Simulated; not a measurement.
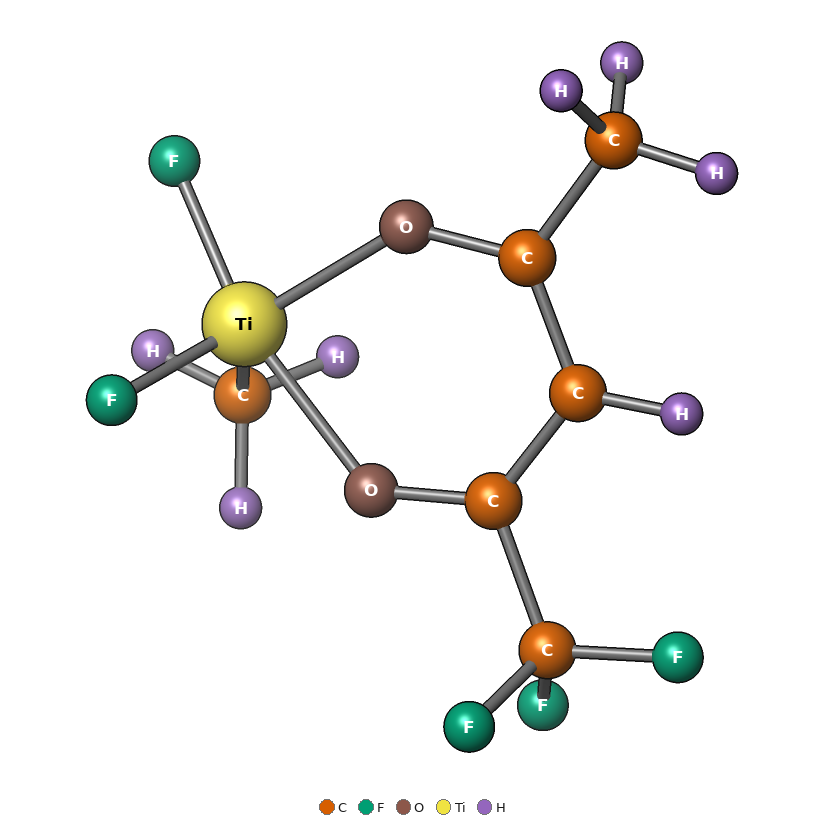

The structure as it stands in the input.

Input:

```yaml
crystal:
  periodic: [false, false, false]
  atoms:
    - {symbol: C, position_ang: [-1.750213, -1.907433, 1.741125]}
    - {symbol: C, position_ang: [-0.964952, -0.890566, 0.987306]}
    - {symbol: C, position_ang: [-1.517279, -0.218453, -0.104012]}
    - {symbol: C, position_ang: [-0.781411, 0.757577, -0.753396]}
    - {symbol: C, position_ang: [-1.397550, 1.524817, -1.930329]}
    - {symbol: F, position_ang: [-1.442781, 2.825323, -1.656674]}
    - {symbol: F, position_ang: [-0.656427, 1.351667, -3.022748]}
    - {symbol: F, position_ang: [-2.637291, 1.115860, -2.204138]}
    - {symbol: O, position_ang: [0.389007, 1.111882, -0.473368]}
    - {symbol: Ti, position_ang: [1.747951, 0.461685, 0.911567]}
    - {symbol: C, position_ang: [2.907940, 0.045362, -0.733958]}
    - {symbol: F, position_ang: [2.748861, -0.503119, 2.004302]}
    - {symbol: F, position_ang: [2.011561, 2.100360, 1.479274]}
    - {symbol: O, position_ang: [0.216715, -0.678670, 1.406124]}
    - {symbol: H, position_ang: [-2.741743, -2.059137, 1.319377]}
    - {symbol: H, position_ang: [-1.838768, -1.586132, 2.782000]}
    - {symbol: H, position_ang: [-1.200342, -2.851448, 1.746461]}
    - {symbol: H, position_ang: [-2.522947, -0.440501, -0.422977]}
    - {symbol: H, position_ang: [2.794240, 0.812406, -1.499932]}
    - {symbol: H, position_ang: [2.565366, -0.920485, -1.122429]}
    - {symbol: H, position_ang: [3.945764, -0.040390, -0.406476]}
basis:
  gaussian: {orbitals: def2-SVP}
hamiltonian: {xc: {name: r2SCAN}}
md: {timestep: 0.5 fs, n_steps: 50, ensemble: nvt_langevin, temperature: 500, initial_velocities: maxwell_boltzmann, friction: 0.01, seed: 258}
```

Command:

```sh
dft run in.yaml --threads 11 --pin off --events-out ev --progress --plain --max-ram 166912MiB --backend cuda --devices 0, --max-vram 75GiB
```

Result (its end):

```
mean field -47102.48832118 eV, -1730.9845185901 hartree, gradient 1.7e-5 eV, S^2 0.000000; 0 other end points of the search recorded, 0 dependent functions left out
the calculation of the forces begins
reference -47102.48835811 eV, -1730.9845199473 hartree; 63, 63 occupied and 185, 185 virtual orbitals, 2760 factors
md step    47: t =    23.50 fs  T =   390.0 K  F+E_penalty+E_count = -47102.48832118 eV  E_kin = 1.058538 eV  (38 SCF iters)
these checks for a lower state are left out or cut short: starts, cluster_reference, orbital_swaps, neighbouring_geometries, increment
2760 factors; their error is unknown
mean field -47102.46159876 eV, -1730.9835365592 hartree, gradient 1.7e-5 eV, S^2 0.000000; 0 other end points of the search recorded, 0 dependent functions left out
the calculation of the forces begins
reference -47102.46163569 eV, -1730.9835379165 hartree; 63, 63 occupied and 185, 185 virtual orbitals, 2760 factors
md step    48: t =    24.00 fs  T =   377.0 K  F+E_penalty+E_count = -47102.46159876 eV  E_kin = 1.023447 eV  (38 SCF iters)
these checks for a lower state are left out or cut short: starts, cluster_reference, orbital_swaps, neighbouring_geometries, increment
2760 factors; their error is unknown
mean field -47102.45533725 eV, -1730.9833064531 hartree, gradient 1.7e-5 eV, S^2 0.000000; 0 other end points of the search recorded, 0 dependent functions left out
the calculation of the forces begins
reference -47102.45537420 eV, -1730.9833078107 hartree; 63, 63 occupied and 185, 185 virtual orbitals, 2760 factors
md step    49: t =    24.50 fs  T =   371.9 K  F+E_penalty+E_count = -47102.45533725 eV  E_kin = 1.009432 eV  (38 SCF iters)
these checks for a lower state are left out or cut short: starts, cluster_reference, orbital_swaps, neighbouring_geometries, increment
2760 factors; their error is unknown
mean field -47102.46624940 eV, -1730.9837074671 hartree, gradient 1.7e-5 eV, S^2 0.000000; 0 other end points of the search recorded, 0 dependent functions left out
the calculation of the forces begins
reference -47102.46628636 eV, -1730.9837088254 hartree; 63, 63 occupied and 185, 185 virtual orbitals, 2760 factors
2760 factors; their error is unknown
mean field -47102.46624940 eV, -1730.9837074671 hartree, gradient 2.5e-5 eV, S^2 0.000000; 1 other end points of the search recorded, 0 dependent functions left out
the calculation of the forces begins
reference -47102.46628636 eV, -1730.9837088254 hartree; 63, 63 occupied and 185, 185 virtual orbitals, 2760 factors
md step    50: t =    25.00 fs  T =   376.8 K  F+E_penalty+E_count = -47102.46624940 eV  E_kin = 1.022675 eV  (26 SCF iters)
Total energy: -47102.46628636 eV, -1730.9837088254 hartree
Atom 0 at    -1.642141    -1.969609     1.726936 Å, force    -0.153201     2.158614     1.104177 eV/Å
Atom 1 at    -0.872713    -0.860591     1.013714 Å, force     0.556836     0.473529     1.102964 eV/Å
Atom 2 at    -1.402464    -0.220706    -0.109451 Å, force    -1.505552    -2.627742    -0.425874 eV/Å
Atom 3 at    -0.699123     0.710675    -0.858138 Å, force    -1.838601     0.196263     0.920843 eV/Å
Atom 4 at    -1.459353     1.448693    -1.974872 Å, force     1.206891    -1.118690     0.169527 eV/Å
Atom 5 at    -1.535729     2.718201    -1.677233 Å, force     0.134609     1.236234    -0.097486 eV/Å
Atom 6 at    -0.671261     1.243080    -3.047313 Å, force    -0.636090     0.498464    -0.711183 eV/Å
Atom 7 at    -2.706581     1.026923    -2.211564 Å, force     0.361947    -0.369114    -0.120692 eV/Å
Atom 8 at     0.443153     1.095004    -0.574311 Å, force     1.271954     0.634562    -0.185369 eV/Å
Atom 9 at     1.798298     0.482575     0.904858 Å, force     0.685624     0.080214     0.750197 eV/Å
Atom 10 at     2.896834    -0.072812    -0.818881 Å, force     1.094551    -2.091919     1.542776 eV/Å
Atom 11 at     2.901427    -0.255536     2.088538 Å, force    -0.505267    -0.123958    -0.611475 eV/Å
Atom 12 at     2.051776     2.100851     1.504808 Å, force    -0.135414     0.113554    -0.451357 eV/Å
Atom 13 at     0.203827    -0.388279     1.582902 Å, force    -0.147839    -1.020638    -0.475373 eV/Å
Atom 14 at    -2.565967    -2.122695     1.168158 Å, force    -0.129900    -0.600740     0.031416 eV/Å
Atom 15 at    -1.924518    -1.539600     2.750217 Å, force     0.157047    -0.287646    -1.069413 eV/Å
Atom 16 at    -1.085443    -2.858956     2.018527 Å, force     0.356893    -0.341438    -0.514188 eV/Å
Atom 17 at    -2.327811    -0.721078    -0.501888 Å, force     0.616823     0.948268     0.138428 eV/Å
Atom 18 at     2.888796     0.736474    -1.513138 Å, force     0.217386     0.970246    -0.811838 eV/Å
Atom 19 at     2.393863    -0.954786    -1.293052 Å, force     0.047188     0.393943     0.223179 eV/Å
Atom 20 at     3.962954    -0.440660    -0.504000 Å, force    -1.655885     0.877994    -0.509260 eV/Å
Dipole moment:    -0.836445    -0.698415    -0.101017 e Å
```

The calculation finished and met its thresholds.

The run behind this (21 atoms in its input) needed 50 s of wall time on one NVIDIA H100 GPU, with 11 threads of AMD EPYC 7R13. The host was shared, and the program was a development build.
